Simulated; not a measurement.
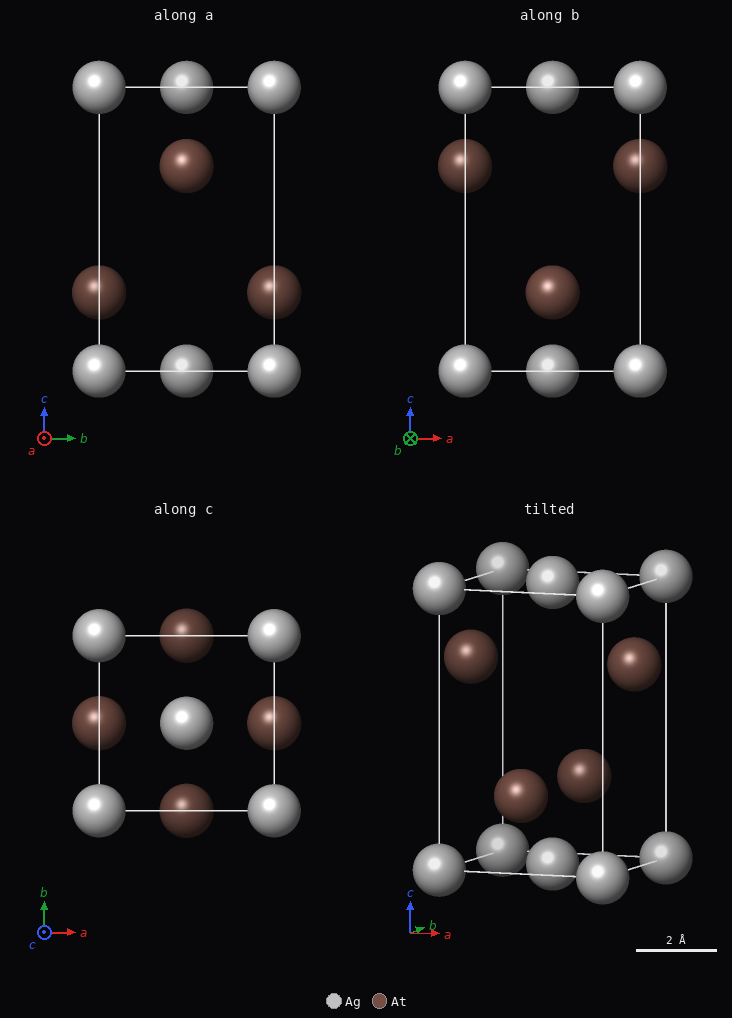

View along the a axis, along the b axis, along the c axis and slightly off an axis, drawn as a spheres-only model. Lines trace the edges of the conventional unit cell.

Lattice parameters: a = 4.384 Å, b = 4.384 Å, c = 7.101 Å, α = 90.00°, β = 90.00°, γ = 90.00°. Put a along x and b in the xy plane.

**Give the structure in the form of a POSCAR file, with free fractional coordinates to two decimals.**

```
Ag At
1.0
     4.384    0.000    0.000
     0.000    4.384    0.000
     0.000    0.000    7.101
Ag At
2 2
Direct
  0.00 0.00 0.00
  0.50 0.50 0.00
  0.50 0.00 0.28
  0.00 0.50 0.72
```

The structure comes from a structure type filled with these elements by a generator (whether the compound takes this form wasn't checked). The geometry comes from a coarse first relaxation with DFT PBEsol, scalar-relativistic, plane waves, PAW.

Timing: the PBEsol fixed-volume relaxation behind this (4 atoms in its input) needed 32 s of wall time on 4 threads (processor not recorded). The program was a development build.
